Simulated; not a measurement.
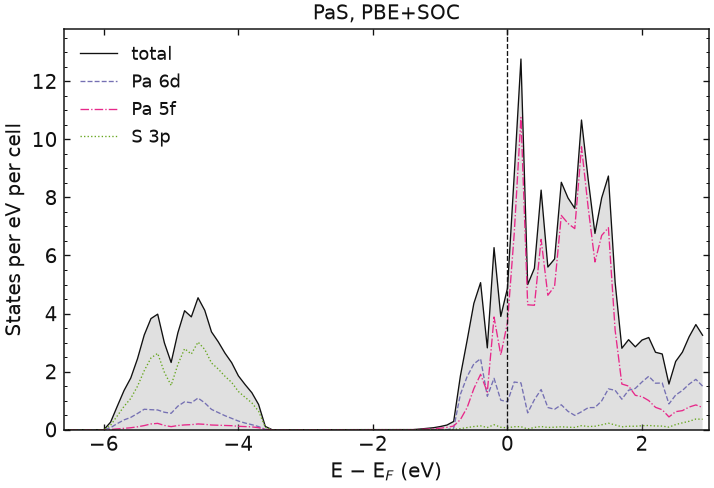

Density of states. Energies are counted from the Fermi level. The partial curves are projected on Löwdin-orthogonalised atomic shells.

Structure: PaS, space group F-43m (No. 216), 2 atoms in the cell, zincblende type.

Method: DFT PBE, spin-orbit coupling, plane waves, PAW, 10×10×10 k mesh, Gaussian smearing of 0.05 eV.

> Metal or insulator, and how many states lie at the Fermi level?

It is a metal. The density of states at the Fermi level isn't well fixed here: it changes fast, and within 0.3 eV it runs from 2.8 to 13 per eV and cell.

> Where is the centre of the Pa 5f band?

Over the range shown, the centre of the Pa 5f weight lies 0.7 eV above the Fermi level, and about 10 % of the shell is filled.

The run is magnetic, with a net spin moment of 0.6 μB a cell, so time reversal doesn't pair the spinor levels. The structure was built from a prototype or by substitution, so it need not be a known phase.

Cost: the PBE single point with spin-orbit coupling behind this (2 atoms in its input) took 66 s of wall time on 4 threads (processor not recorded). The program was a development build.
